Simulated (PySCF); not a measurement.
C6H6O, SMILES `Oc1ccccc1`.

PySCF calculation, 6-31G* basis, gas phase; geometry: GFN2-xTB. No frequency check shows the geometry to be a minimum.

Cartesian coordinates (Å):

```
O1      -2.2941   -0.1141    0.0000
C2      -0.9351   -0.0341    0.0000
C3      -0.2060   -1.2193    0.0000
C4       1.1742   -1.1769    0.0000
C5       1.8403    0.0382    0.0000
C6       1.1151    1.2164    0.0000
C7      -0.2681    1.1848    0.0000
H8      -2.6731    0.7731    0.0000
H9      -0.7403   -2.1560    0.0000
H10      1.7345   -2.1000    0.0000
H11      2.9192    0.0662    0.0000
H12      1.6251    2.1686    0.0000
H13     -0.8353    2.1071    0.0000
```

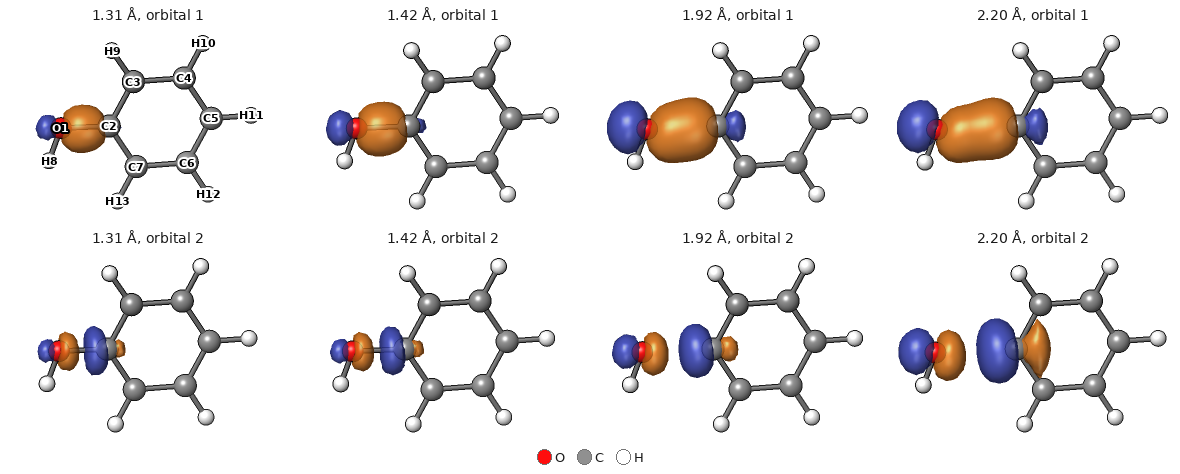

Rigid stretch of the O1–C2 bond. The two CASSCF(2,2) natural orbitals nearest half filling (orbital 1 the more occupied).

How do the occupations change along the stretch?

1.31 Å: 1.99 and 0.01; 1.42 Å: 1.98 and 0.02; 1.92 Å: 1.87 and 0.13; 2.20 Å: 1.73 and 0.27. At the longest distance computed (3.98 Å) they are 1.04 and 0.96, and the effective number of unpaired electrons is 2.0.

UHF's ⟨S²⟩ passes 1 along the scan (up to 1.62), so it also polarises electrons outside the stretched bond; its energy lowering isn't due to that bond alone.

UHF already breaks spin symmetry near equilibrium here (⟨S²⟩ = 0.39 at 1.42 Å), for reasons apart from this bond.

How much energy does the stretch cost?

By CASSCF, 4.1 eV from the lowest point of the scan (1.42 Å) to 3.98 Å; RHF gives 9.7 eV from its own lowest point. The fragments aren't relaxed and dynamic correlation is missing, so this isn't a bond dissociation energy.

The PySCF run behind this (13 atoms in its input) took 3.7 min of wall time on one thread of Intel Xeon 6975P-C (Granite Rapids). The host was shared with other jobs.
